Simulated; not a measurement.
# Si: what the fields show

```xyz
20
Lattice="3.8166 0.0000 0.0000 -1.9083 3.3053 0.0000 0.0000 0.0000 31.2229" Properties=species:S:1:pos:R:3 pbc="T T T"
Si    1.9083    1.1017   22.2388
Si    1.9083    1.1017   24.5955
Si    0.0000    0.0000   25.3776
Si    0.0000    0.0000   27.7143
Si    0.0000    2.2035   28.4940
Si    0.0000    2.2035   30.8326
Si    1.9083    1.1017    0.3903
Si    1.9083    1.1017    2.7289
Si    0.0000    0.0000    3.5085
Si    0.0000    0.0000    5.8452
Si    0.0000    2.2035    6.6274
Si    0.0000    2.2035    8.9841
Si    0.0000    0.0000    9.7662
Si    0.0000    0.0000   12.1029
Si    1.9083    1.1017   12.8825
Si    1.9083    1.1017   15.2211
Si    0.0000    2.2035   16.0017
Si    0.0000    2.2035   18.3403
Si    0.0000    0.0000   19.1199
Si    0.0000    0.0000   21.4567
```

Space group P6₃/mmc; a generated structure, not necessarily the stable one; the program warned that the cutoff is below the recommended one.

Computed with DFT LDA, scalar-relativistic, plane waves, PAW.

In a PAW calculation such maps are meaningful between the atoms, not at the nuclei.

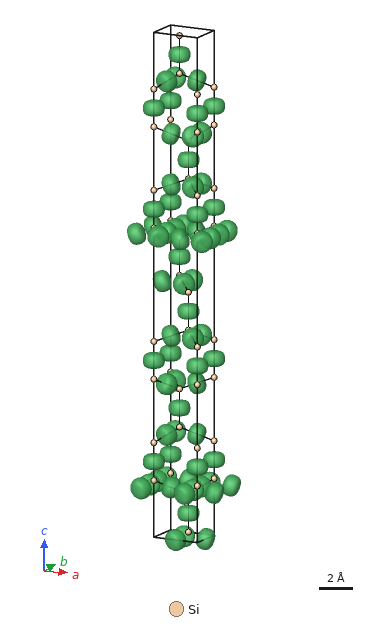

Figure 1. Isosurface of the electron localisation function at 0.8 (green), seen slightly off an axis. Core shells and regions of very low density are left out. Sticks mark near contacts.

Q: Where are the electrons localised?

A: The ELF exceeds this value in 40 regions between bonded Si–Si atoms (shared pairs), counted in one cell of 20 atoms. Any copies at cell faces, edges or corners count once. Profiles from the grid: Si–Si (2.34 Å): the ELF peaks at about 0.95 between the atoms, as expected for a covalent bond.

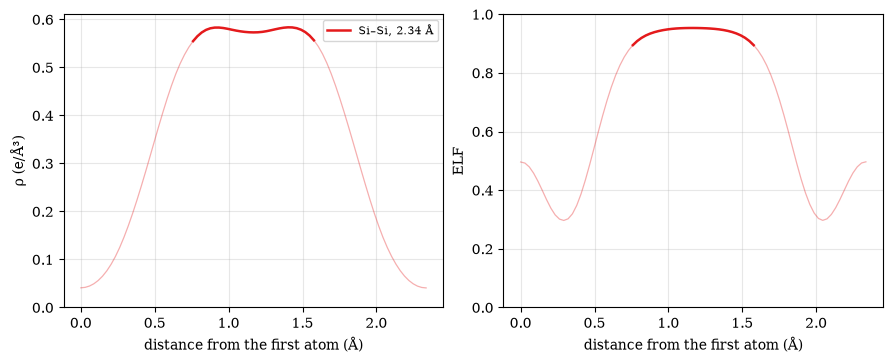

Figure 2. Valence pseudo-density and ELF along straight lines between neighbouring atoms. Thin, pale parts lie inside the atomic spheres.

Q: What can be read from the curves?

A: Si–Si (2.34 Å): ρ at the midpoint is about 0.57 e/Å³; the ELF peaks at about 0.95 between the atoms (a shared electron pair).

Q: Does the calculation make it a metal, or give it a gap?

A: It is gapped, with a Kohn–Sham gap of 0.48 eV on the k-point mesh (the band edges may lie off the mesh, which would make the gap smaller).

Run time: the LDA cell relaxation behind this (20 atoms in its input) took 30 s of wall time on 8 threads of Intel Xeon Platinum 8488C (Sapphire Rapids), with a peak memory of 1.5 GiB. The command was `dft run input.yaml --threads 8 --pin off --max-ram 20480MiB --backend cpu --events-out ev --progress --plain --runs-dir out`. The host was shared, so the time is rough. The program was a development build.
